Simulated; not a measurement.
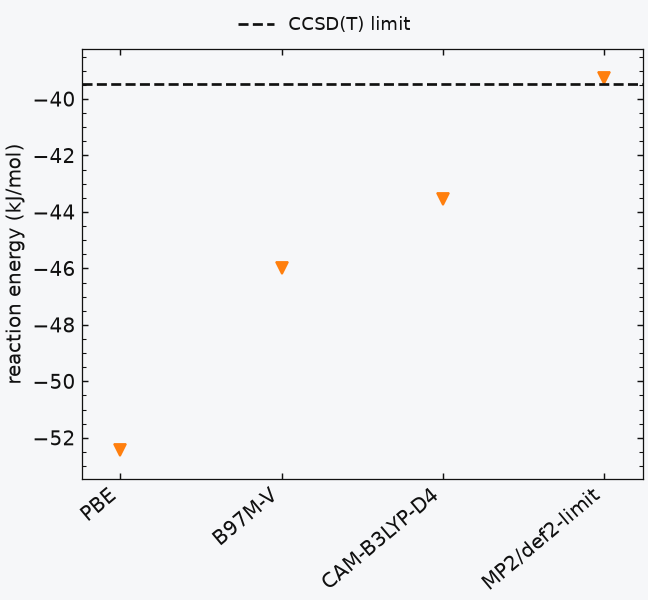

Electronic reaction energy of CH₈GeInN (C[N]([GeH3])[InH2]) + SiNH₅S (N[SiH2]S) → GeSiNH₇S (N[SiH2][S][GeH3]) + CH₆InN (C[NH][InH2]) (SMILES in brackets) at several levels (functionals in def2-TZVPP unless a basis is named), isolated molecules at PBE0-D4 triple-zeta geometries, minima by their frequencies, no zero-point or thermal terms. The line is frozen-core CCSD(T) at the basis limit (MP2 extrapolated from triple and quadruple zeta, plus CCSD(T) less MP2 in a smaller set). No dispersion term is added to PBE. Core potentials past Kr.

Which level comes closest to the line (CCSD(T) limit), and which misses most?

Closest MP2/def2-limit (−39.3 kJ/mol), against −39.5 kJ/mol; farthest PBE (−52.4 kJ/mol).

What range do the values span, the line included?

From −52.4 kJ/mol (PBE) to −39.3 kJ/mol (MP2/def2-limit).

Caveats: no scalar relativity up to krypton; outer-core shells are correlated without core-valence functions, which makes the correlated values less sure; spin-orbit coupling is left out, and with In it can shift these values; one conformer of each flexible molecule.
